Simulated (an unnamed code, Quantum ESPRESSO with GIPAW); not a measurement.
# ¹⁷O MAS NMR of amorphous Si₁₅O₂₈F₄, calculated

The model of amorphous fluorine-doped silica has 47 atoms (Si₁₅O₂₈F₄). It was melted and quenched by classical molecular dynamics and then relaxed with PBE. GIPAW shieldings (PBE, Quantum ESPRESSO) of its 28 O atoms became shifts by a line fitted to 7 measured values of crystals (zero: liquid water), with a scatter of 5.0 ppm, and field gradients by the unnamed code gave the quadrupolar shapes. The spectrum is drawn for fast spinning at 9.4 T, each atom's line broadened by 8 ppm.

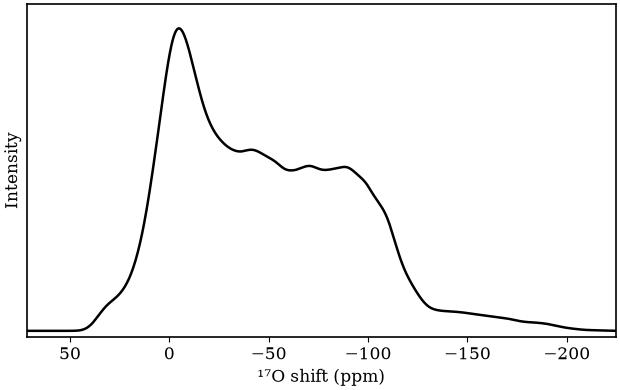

The isotropic shifts run from 49.4 to 26.4 ppm. No two atoms of a glass have quite the same surroundings, which spreads their shifts into a band. Its humps here come from there being just 28 atoms. At 9.4 T the second-order quadrupolar effect moves the lines to the right of these isotropic shifts, by 83 ppm on average, and gives them a tail; both fall with the square of the field. Computed so, ¹⁷O couplings come out about 10 to 20 % above those measured in silica.

Wall times in the study that this comes from, which may hold more runs than are used here (PBE, Si15O28F4, 47 atoms), on shared hosts:

| program | run | k-mesh | cutoff | hardware | wall time |
| --- | --- | --- | --- | --- | --- |
| unnamed code | cell relaxation | 2×2×2 | 420 eV | 4 threads of Arm Neoverse V1 | 4.6 min |
| unnamed code | SCF and fields at the nuclei | 2×2×2 | 420 eV | 4 threads of Arm Neoverse V1 | 37 s |

Each time is that of one step. Some steps read the files of earlier runs, which need not all be listed here.

[This study's Quantum ESPRESSO runs used a patched development version (8.0dev).]
